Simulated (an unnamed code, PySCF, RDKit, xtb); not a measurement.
# C2HLiP+: a search for the lowest isomer

Only the formula C2HLiP+ is given (charge +1). Aim: find the structure of lowest free energy at 298.15 K, then its properties.

The funnel: GFN2-xTB relaxations, single points with a density functional, relaxations at B3LYP-D3(BJ)/def2-SVP, harmonic vibrations, and a last energy at a higher level. All values are calculated.

7 further runs of the same task are left out: 7 set aside as unsound or not needed.

## Step 1: Candidates

All bonding patterns within simple valence rules are listed by program: one Lewis structure each, at most two rings and one unusual centre or charged pair. O–O, O–halogen and N–halogen bonds and N–N–N chains are not drawn. That gives 15 candidates.

c014 [Li][CH+]C#P; c021 [Li][C+]=C=P; c044 [Li][C]1=[P+]=C1; c121 [Li][CH]=P#[C+]; c142 [Li-]1[C]2=[C+][P@H+]12; c252 [Li-]1[c]2[cH+][p@@+]21; c275 [Li][C]#P=[CH+]; c460 [Li-]1[c]2[pH+][c+]21; c636 [Li][P]=C=[CH+]; c638 [Li-]1[c]2[cH+][p@+]21; c722 [Li-]1[C@H]2[C+]=[P@@+]12; c754 [Li][P@H]C#[C+]; c799 [Li-]1[C@@H]2[C+]=[P@@+]12; c824 [Li-]1[C@H]2[C+]=[P@+]12; c974 [Li-]1[C@@H]2[C+]=[P@+]12.

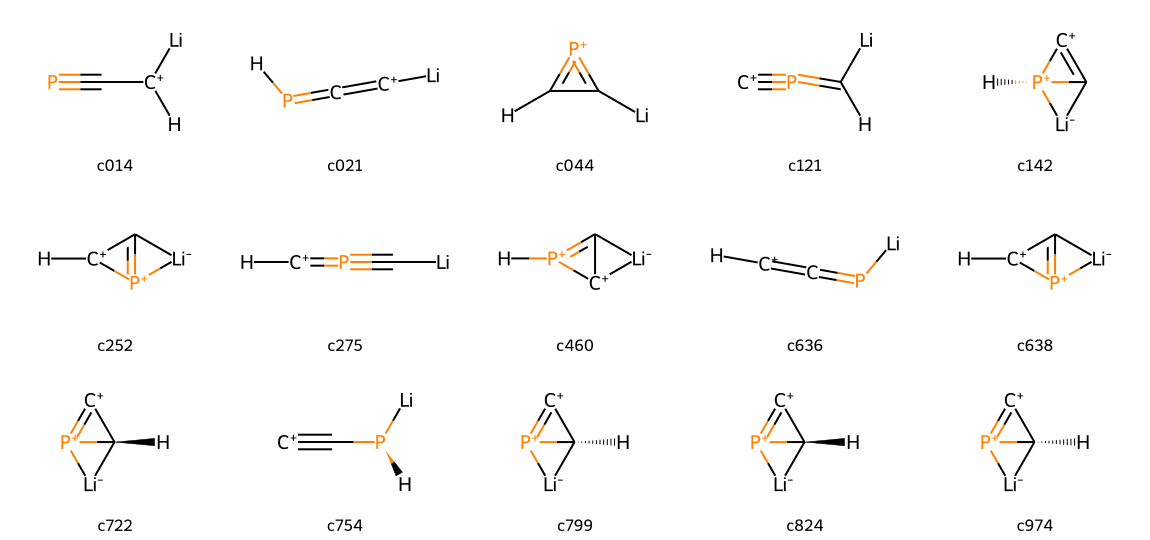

Structural formulas of the candidates.

Candidates are built by distance geometry, with a force field where one applies, in up to four conformers (letters a to d). 6 starts with atoms placed at random are added, to find patterns that the rules miss.

## Step 2: First filter: tight binding

All 21 starts are relaxed the same way. One of them, c460a (enumerated, embedded by distance geometry and UFF), in full:

File start.xyz:

```xyz
5
c460a
C     -1.567718    -0.437641     0.097217
C     -2.987591     0.290933     0.020970
Li    -2.269512    -0.053686     0.071265
P     -2.164047     0.388699     1.414987
H     -1.993867     0.839029     2.753459
```

On the command line:

```bash
$ xtb start.xyz --gfn 2 --opt --chrg 1
```

Output, shortened:

```text
* xtb version 6.7.1
[...]
          :  # basis functions                  23          :
[...]
          :  # electrons                        14          :
[...]
          :  Hamiltonian                  GFN2-xTB          :
[...]
          :  net charge                          1          :
          :  unpaired electrons                  0          :
[...]
   *** convergence criteria satisfied after 13 iterations ***
[...]
   *** GEOMETRY OPTIMIZATION CONVERGED AFTER 42 ITERATIONS ***
[...]
   *** convergence criteria satisfied after 3 iterations ***
[...]
         ::                     SUMMARY                     ::
         :::::::::::::::::::::::::::::::::::::::::::::::::::::
         :: total energy              -6.985816906642 Eh    ::
         :: gradient norm              0.000708113941 Eh/a0 ::
         :: HOMO-LUMO gap              1.565000348937 eV    ::
         ::.................................................::
         :: SCC energy                -7.071576562523 Eh    ::
         :: -> isotropic ES            0.114287536790 Eh    ::
         :: -> anisotropic ES         -0.010825469279 Eh    ::
         :: -> anisotropic XC          0.003450134916 Eh    ::
         :: -> dispersion             -0.002246074269 Eh    ::
         :: repulsion energy           0.085759655882 Eh    ::
         :: add. restraining           0.000000000000 Eh    ::
         :: total charge               1.000000000000 e     ::
         :::::::::::::::::::::::::::::::::::::::::::::::::::::
[...]
         7        2.0000           -0.5676012             -15.4452 (HOMO)
         8                         -0.5100885             -13.8802 (LUMO)
[...]
     #   Z          covCN         q      C6AA      α(0)
     1   6 C        2.655    -0.137    31.486     9.180
     2   6 C        2.661    -0.182    32.747     9.363
     3   3 Li       1.518     0.629    31.779    17.051
     4  15 P        2.839     0.469   141.219    21.358
     5   1 H        0.975     0.222     0.993     1.557
[...]
     #   Z sym  total        # sym  WBO       # sym  WBO       # sym  WBO
 ---------------------------------------------------------------------------
     1   6 C    3.344 --     2 C    1.768     4 P    1.213     3 Li   0.276
     2   6 C    3.218 --     1 C    1.768     4 P    1.066     3 Li   0.330
     3   3 Li   0.656 --     2 C    0.330     1 C    0.276
     4  15 P    3.130 --     1 C    1.213     2 C    1.066     5 H    0.805
     5   1 H    0.951 --     4 P    0.805
 ---------------------------------------------------------------------------
[...]
molecular dipole:
                 x           y           z       tot (Debye)
 q only:       -4.247       0.375       0.987
   full:       -4.418       0.497       0.237      11.315
molecular quadrupole (traceless):
[...]
          | TOTAL ENERGY               -6.985816906642 Eh   |
          | GRADIENT NORM               0.000708113941 Eh/α |
          | HOMO-LUMO GAP               1.565000348937 eV   |
           -------------------------------------------------
[...]
```

## Step 3: What the search left

21 of the 21 relaxations converged; 13 ended on a minimum already found. 8 distinct structures remain:

```csv
label,start,SMILES after,spin,energy (kcal/mol)
c952,random and drawn,[Li][C]1=[P+]=C1,singlet,0.0
c303,random and drawn,[Li][CH+]C#P,singlet,12.0
c636a,drawn and random,[Li][P]=C=[CH+],singlet,14.1
c021a,drawn,[Li][C+]=C=P,singlet,16.5
c761,random,[Li][P]1[C][CH]1 ‡,singlet,27.5
c460a,drawn,[Li]1[C]2[PH][C]12 ‡,singlet,49.2
c275a,drawn,[Li][C]#P=[CH+],singlet,94.9
c121a,drawn,[Li][CH]=P#[C+],singlet,107.5
```

‡ marks the bonded skeleton alone, with all bonds drawn single: no Lewis structure was assigned that passes a check against the bond lengths.

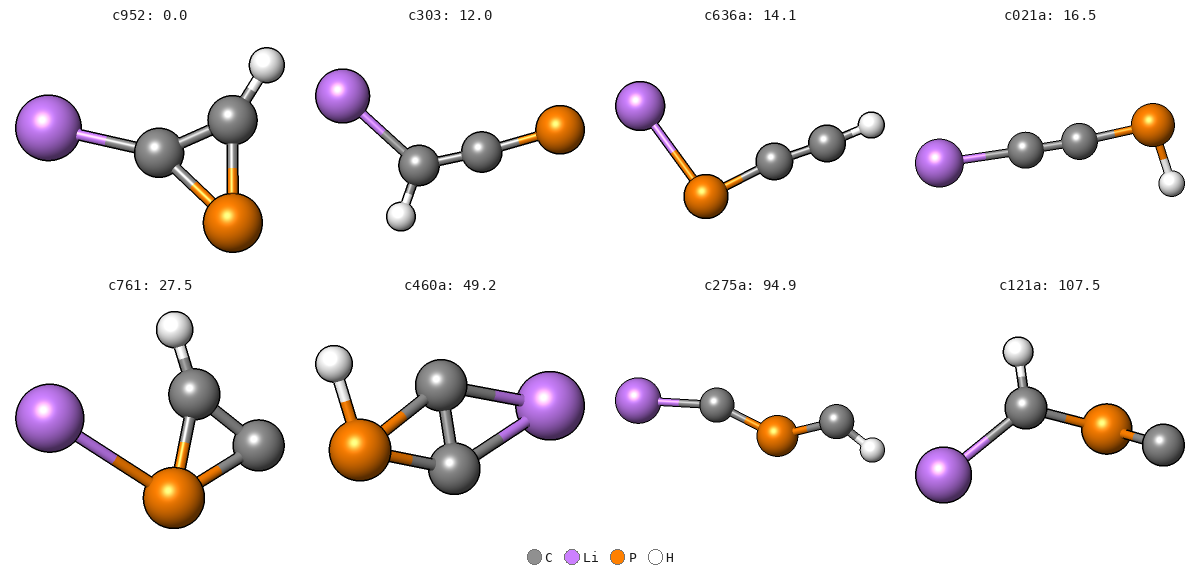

The 8 lowest minima that did not fall apart, with their GFN2-xTB energies in kcal/mol.

## Step 4: Single points on the low minima

A choice of the minima (the low ones first, few conformers of a pattern, up to a cap) and the lowest that fell apart get a single point at r2SCAN-D4/def2-SVP on the tight-binding geometry, and one at HF/STO-3G for comparison. The lowest singlets are also tried as triplets at the same geometry (label ending in t). The first, c952:

File input.yaml:

```yaml
crystal:
  periodic: [false, false, false]
  atoms:
    - {symbol: C, position_ang: [-0.012435, 0.506134, -0.212820]}
    - {symbol: C, position_ang: [0.466117, -0.609362, 0.409217]}
    - {symbol: Li, position_ang: [-1.285626, 1.170070, -1.597905]}
    - {symbol: P, position_ang: [1.233832, 0.797458, 1.035122]}
    - {symbol: H, position_ang: [0.393333, -1.675959, 0.457997]}
basis:
  gaussian:
    orbitals: def2-SVP
total_charge: 1
hamiltonian:
  xc: {name: r2SCAN}
  dispersion: d4
scf:
  lower_state_search: "off"
output: {orbitals: {seedname: orbitals}}
```

On the command line:

```bash
$ dft run input.yaml --threads 1 --pin off --max-ram 2610MiB --events-out events.jsonl --progress --plain --runs-dir runs
```

Output, shortened:

```text
Warning: RAYON_NUM_THREADS=1 ignored (pool sized by the plan → 1); use --threads N
Functional definition: r2SCAN
  name "r2SCAN"
[...]
717 factors; their error is unknown
[...]
mean field -11568.35275858 eV, -425.1291225668 hartree, gradient 7.9e-6 eV, S^2 0.000000; 0 other end points of the search recorded, 0 dependent functions left out
reference -11568.35277180 eV, -425.1291230525 hartree; 15, 15 occupied and 45, 45 virtual orbitals, 717 factors
Total energy: -11568.37273069 eV, -425.1298565281 hartree
Checks for a lower state left out: stability, starts, cluster_reference, orbital_swaps, neighbouring_geometries, increment
```

Wall time 2.1 s (1 thread of AMD EPYC 7R43 (Zen 3), shared host).

Relative energies in kcal/mol, each column from its lowest structure that stays in one piece:

```
 label              SMILES     spin  GFN2-xTB  HF/STO-3G  r2SCAN-D4/def2-SVP
  c952    [Li][C]1=[P+]=C1  singlet       0.0        0.0                 0.0
c636at     [Li][P]=C=[CH+]  triplet         –          –                12.9
 c303t        [Li][CH+]C#P  triplet         –          –                17.0
  c303        [Li][CH+]C#P  singlet      12.0       28.0                20.0
 c636a     [Li][P]=C=[CH+]  singlet      14.1       20.4                30.0
 c021a        [Li][C+]=C=P  singlet      16.5       30.4                30.8
  c761  [Li][P]1[C][CH]1 ‡  singlet      27.5       53.1                42.3
 c952t    [Li][C]1=[P+]=C1  triplet         –          –                53.0
```

‡ marks the bonded skeleton alone, with all bonds drawn single: no Lewis structure was assigned that passes a check against the bond lengths.

## Step 5: Third filter: density-functional geometries

3 candidates are relaxed at B3LYP-D3(BJ)/def2-SVP (chosen among the lowest in one piece, with other spins of them). The first, c952:

File input.yaml:

```yaml
crystal:
  periodic: [false, false, false]
  atoms:
    - symbol: C
      position_ang: [-0.012435, 0.506134, -0.212820]
    - symbol: C
      position_ang: [0.466117, -0.609362, 0.409217]
    - symbol: Li
      position_ang: [-1.285626, 1.170070, -1.597905]
    - symbol: P
      position_ang: [1.233832, 0.797458, 1.035122]
    - symbol: H
      position_ang: [0.393333, -1.675959, 0.457997]
basis:
  gaussian:
    orbitals: def2-SVP
total_charge: 1
hamiltonian:
  xc: {name: B3LYP}
  dispersion: d3bj
scf:
  lower_state_search: "off"
relax:
  f_tol: 0.003
```

On the command line:

```bash
$ dft run input.yaml --threads 1 --pin off --max-ram 2610MiB --events-out events.jsonl --progress --plain --runs-dir runs
```

Output, shortened:

```text
Warning: RAYON_NUM_THREADS=1 ignored (pool sized by the plan → 1); use --threads N
[...]
Functional definition: B3LYP
  name "B3LYP"
[...]
704 factors; integrals over basis functions are off by at most 3.0e-4 eV
[...]
mean field -11571.16835627 eV, -425.2325938733 hartree, gradient 2.5e-6 eV, S^2 0.000000; 0 other end points of the search recorded, 0 dependent functions left out
[...]
reference -11571.16858891 eV, -425.2326024226 hartree; 15, 15 occupied and 45, 45 virtual orbitals, 704 factors
relax step   1: F+E_penalty+E_count = -11571.38888912 eV  Δ(F+E_penalty+E_count) = +0.000e0 eV  max|allowed force component| = 1.065e0 eV/Å  Δτ_max = 0.0000 Å  (14 SCF iters, accepted)
[...]
relax step   6: F+E_penalty+E_count = -11571.41718082 eV  Δ(F+E_penalty+E_count) = -8.916e-5 eV  max|allowed force component| = 6.343e-3 eV/Å  Δτ_max = 0.0021 Å  (13 SCF iters, accepted)
[...]
relax step   7: F+E_penalty+E_count = -11571.41719274 eV  Δ(F+E_penalty+E_count) = -1.192e-5 eV  max|allowed force component| = 1.573e-3 eV/Å  Δτ_max = 0.0016 Å  (13 SCF iters, accepted)
Total energy: -11571.41742630 eV, -425.2417470280 hartree
Atom 0 at    -0.039889     0.455820    -0.234736 Å, force     0.000879    -0.000892     0.001072 eV/Å
Atom 1 at     0.487282    -0.619188     0.431921 Å, force    -0.000597     0.001573    -0.000593 eV/Å
Atom 2 at    -1.289435     1.250374    -1.611317 Å, force     0.000134    -0.000178     0.000109 eV/Å
Atom 3 at     1.210640     0.810987     1.009596 Å, force    -0.000448    -0.000380    -0.000502 eV/Å
Atom 4 at     0.426622    -1.709652     0.496148 Å, force     0.000032    -0.000123    -0.000086 eV/Å
Dipole moment:    -1.012779     0.393749    -1.086712 e Å
Checks for a lower state left out: stability, starts, cluster_reference, orbital_swaps, neighbouring_geometries, increment
```

Wall time 17 s (1 thread of AMD EPYC 7R43 (Zen 3), shared host).

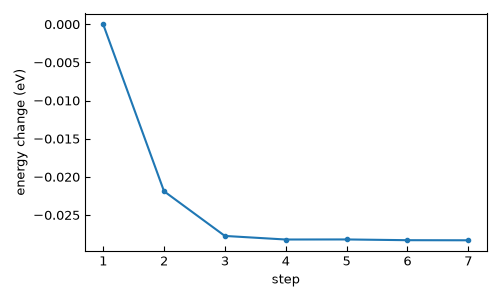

Energy along the run, all evaluated steps.

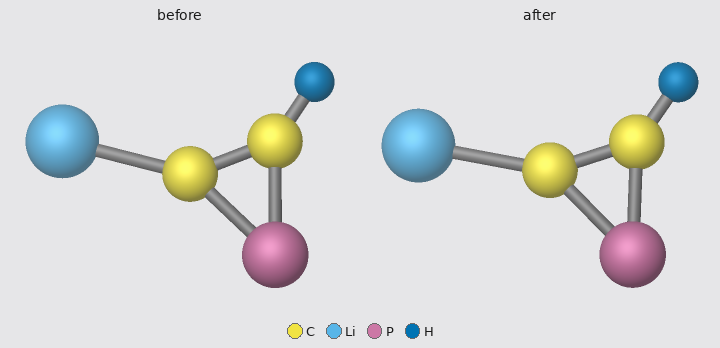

Before and after, at one scale.

After the run. Bond lengths: C1–C2 1.370 Å, C1–Li3 2.022 Å, C1–P4 1.800 Å, C2–P4 1.704 Å, C2–H5 1.094 Å. Angles: C1–C2–P4 70.7°, C2–C1–Li3 151.3°, C2–C1–P4 63.3°, Li3–C1–P4 145.4°, C1–P4–C2 46.0°, C1–C2–H5 142.1°, P4–C2–H5 147.2°.

## Step 6: The relaxed candidates

```csv
label,spin,r2SCAN-D4/def2-SVP (kcal/mol),"B3LYP-D3(BJ)/def2-SVP, relaxed (kcal/mol)",time,note
c952,singlet,0.0,0.0,17 s,
c303t,triplet,17.0,11.6,58 s,rearranged to [P][C]1[Li][CH]1 ‡
c636at,triplet,12.9,15.3,48 s,
```

‡ marks the bonded skeleton alone, with all bonds drawn single: no Lewis structure was assigned that passes a check against the bond lengths.

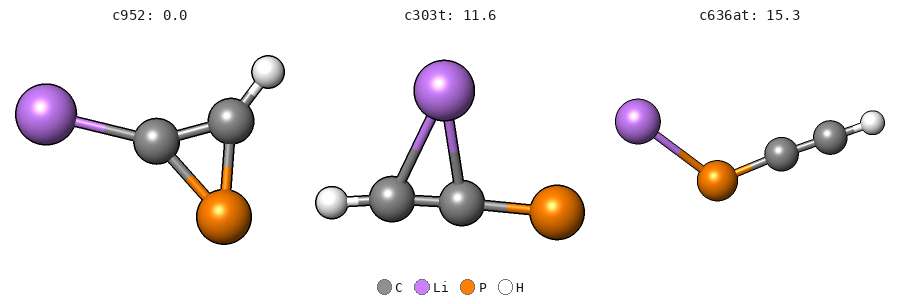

The relaxed structures, with energies at B3LYP-D3(BJ)/def2-SVP in kcal/mol.

## Step 7: Vibrations and thermal terms

The lowest few in one piece go on as finalists. Harmonic vibrations at B3LYP-D3(BJ)/def2-SVP test each finalist and give the zero-point energy and the thermal terms. The first, c952:

File input.yaml:

```yaml
basis:
  gaussian:
    orbitals: def2-SVP
crystal:
  periodic: [false, false, false]
  atoms:
    - symbol: C
      position_ang: [-0.039889, 0.455820, -0.234736]
    - symbol: C
      position_ang: [0.487282, -0.619188, 0.431921]
    - symbol: Li
      position_ang: [-1.289435, 1.250374, -1.611317]
    - symbol: P
      position_ang: [1.210640, 0.810987, 1.009596]
    - symbol: H
      position_ang: [0.426622, -1.709652, 0.496148]
total_charge: 1
magnetization:
  spin_polarized: false
hamiltonian:
  xc: {name: B3LYP}
  dispersion: d3bj
scf:
  lower_state_search: "off"
phonons: {}
```

On the command line:

```bash
$ dft run input.yaml --threads 1 --pin off --max-ram 2610MiB --events-out events.jsonl --progress --plain --runs-dir runs
```

Output, shortened:

```text
Warning: RAYON_NUM_THREADS=1 ignored (pool sized by the plan → 1); use --threads N
[... 2 set-up lines as earlier in the session ...]
[...]
704 factors; integrals over basis functions are off by at most 3.3e-4 eV
[...]
mean field -11571.19770639 eV, -425.2336724702 hartree, gradient 2.2e-6 eV, S^2 0.000000; 0 other end points of the search recorded, 0 dependent functions left out
[...]
reference -11571.19793997 eV, -425.2336810542 hartree; 15, 15 occupied and 45, 45 virtual orbitals, 704 factors
[...]
704 factors; integrals over basis functions are off by at most 3.3e-4 eV
mean field -11571.19764182 eV, -425.2336700973 hartree, gradient 1.2e-6 eV, S^2 0.000000; 0 other end points of the search recorded, 0 dependent functions left out
[...]
reference -11571.19787543 eV, -425.2336786823 hartree; 15, 15 occupied and 45, 45 virtual orbitals, 704 factors
[...]
704 factors; integrals over basis functions are off by at most 3.4e-4 eV
[...]
mean field -11571.19769456 eV, -425.2336720354 hartree, gradient 2.1e-6 eV, S^2 0.000000; 0 other end points of the search recorded, 0 dependent functions left out
[...]
reference -11571.19792813 eV, -425.2336806191 hartree; 15, 15 occupied and 45, 45 virtual orbitals, 704 factors
Total energy: -11571.41743356 eV, -425.2417472950 hartree
Atom 0 at    -0.039889     0.455820    -0.234736 Å, force     0.000802    -0.000807     0.000980 eV/Å
Atom 1 at     0.487282    -0.619188     0.431921 Å, force    -0.000545     0.001536    -0.000531 eV/Å
Atom 2 at    -1.289435     1.250374    -1.611317 Å, force     0.000182    -0.000200     0.000161 eV/Å
Atom 3 at     1.210640     0.810987     1.009596 Å, force    -0.000470    -0.000407    -0.000522 eV/Å
Atom 4 at     0.426622    -1.709652     0.496148 Å, force     0.000032    -0.000122    -0.000088 eV/Å
Dipole moment:    -1.012780     0.393750    -1.086713 e Å
Vibrations: 171.60 264.50 475.05 761.05 857.26 886.97 1038.46 1469.47 3220.58 cm⁻¹, zero-point energy 0.566914 eV
Checks for a lower state left out: stability, starts, cluster_reference, orbital_swaps, neighbouring_geometries, increment
```

It took 44 s on 1 thread of AMD EPYC 7R43 (Zen 3), shared host.

## Step 8: Zero-point energy and free-energy terms

At 298.15 K and 1 atm, ideal gas, rigid rotor and harmonic oscillator:

```csv
label,SMILES,spin,point group,lowest mode (cm⁻¹),zero-point (kcal/mol),G − E (kcal/mol)
c952,[Li][C]1=[P+]=C1,singlet,Cs,172,13.1,-3.8
c303t,[P][C]1[Li][CH]1 ‡,triplet,Cs,112,11.8,-6.2
c636at,[Li][P]=C=[CH+],triplet,Cs,57,12.0,-6.4
```

‡ marks the bonded skeleton alone, with all bonds drawn single: no Lewis structure was assigned that passes a check against the bond lengths.

## Step 9: The final energy

Each finalist gets a single point at CCSD(T)/def2-TZVPP.

c952, CCSD(T)/def2-TZVPP:

File input.yaml:

```yaml
crystal:
  periodic: [false, false, false]
  atoms:
    - symbol: C
      position_ang: [-0.039889, 0.455820, -0.234736]
    - symbol: C
      position_ang: [0.487282, -0.619188, 0.431921]
    - symbol: Li
      position_ang: [-1.289435, 1.250374, -1.611317]
    - symbol: P
      position_ang: [1.210640, 0.810987, 1.009596]
    - symbol: H
      position_ang: [0.426622, -1.709652, 0.496148]
basis:
  gaussian: {orbitals: def2-TZVPP}
correlation: {method: ccsd_t, frozen_orbitals: {P: 5, C: 1, H: 0, Li: 0}}
total_charge: 1
```

On the command line:

```bash
$ dft run input.yaml --threads 1 --pin off --max-ram 2610MiB --events-out events.jsonl --progress --plain --runs-dir runs
```

Output, shortened:

```text
Warning: RAYON_NUM_THREADS=1 ignored (pool sized by the plan → 1); use --threads N
Functional definition: HF
  name "HF"
[...]
862 factors; integrals over basis functions are off by at most 1.2e-3 eV
[...]
mean field -11545.03376600 eV, -424.2721653957 hartree, gradient 2.5e-6 eV, S^2 0.000000; 0 other end points of the search recorded, 0 dependent functions left out
7 core orbitals not correlated: weight in the atoms' cores, before any rotation towards them, 1.000 or more for the frozen orbitals, at most 0.000 for the correlated occupied ones
reference -11545.03376600 eV, -424.2721653957 hartree; 8, 8 occupied and 122, 122 virtual orbitals, 862 factors
second order -12.37190201 eV of doubles, -0.00000000 eV of singles
cycle   1  -12.51119964 eV  change   -1.4e-1 eV  update   9.1e-2
[...]
cycle  10  -12.97461554 eV  change    1.4e-5 eV  update   1.1e-5
perturbative correction -0.73546038 eV, -0.0270276704 hartree
Total energy: -11558.74384193 eV, -424.7760013929 hartree
```

Wall time 15 s (1 thread of AMD EPYC 7R43 (Zen 3), shared host); peak memory 0.74 GiB.

## Step 10: c303t at CCSD(T)/def2-TZVPP

File input.yaml:

```yaml
crystal:
  periodic: [false, false, false]
  atoms:
    - {symbol: C, position_ang: [-0.315069, -0.248928, -0.549630]}
    - {symbol: C, position_ang: [0.041219, -0.216549, 0.646058]}
    - {symbol: Li, position_ang: [0.696706, 1.724315, -0.485539]}
    - {symbol: P, position_ang: [-0.834831, -0.362987, -2.175507]}
    - {symbol: H, position_ang: [0.291126, -0.312300, 1.694508]}
basis:
  gaussian: {orbitals: def2-TZVPP}
magnetization: {spin_polarized: true, initial_magnetization: 2}
correlation: {method: ccsd_t, frozen_orbitals: {P: 5, C: 1, H: 0, Li: 0}}
scf: {omitted_lower_state_checks: [cluster_reference]}
total_charge: 1
```

On the command line:

```bash
$ dft run input.yaml --threads 1 --pin off --max-ram 2610MiB --events-out events.jsonl --progress --plain --runs-dir runs
```

Output, shortened:

```text
Warning: RAYON_NUM_THREADS=1 ignored (pool sized by the plan → 1); use --threads N
[... 2 set-up lines as earlier in the session ...]
[...]
859 factors; integrals over basis functions are off by at most 1.1e-3 eV
[...]
mean field -11545.30299390 eV, -424.2820593382 hartree, gradient 9.6e-7 eV, S^2 2.324023; 2 other end points of the search recorded, 0 dependent functions left out
7 core orbitals not correlated: weight in the atoms' cores, before any rotation towards them, 1.000 or more for the frozen orbitals, at most 0.000 for the correlated occupied ones
reference -11545.30299390 eV, -424.2820593382 hartree; 9, 7 occupied and 121, 123 virtual orbitals, 859 factors
second order -10.90466936 eV of doubles, -0.00000000 eV of singles
cycle   1  -11.44581550 eV  change   -5.4e-1 eV  update   1.1e-1
[...]
cycle  13  -12.17791770 eV  change   -4.0e-6 eV  update   5.1e-6
perturbative correction -0.63392660 eV, -0.0232963729 hartree
Total energy: -11558.11483820 eV, -424.7528859321 hartree
Checks for a lower state left out: cluster_reference
```

It took 64 s on 1 thread of AMD EPYC 7R43 (Zen 3), shared host; peak memory 1.6 GiB.

The reference is strongly spin-contaminated for c303t (⟨S²⟩ 2.32), c636at (⟨S²⟩ 2.37), so the correlated energies there are unreliable.

[end of part 1 of 2]
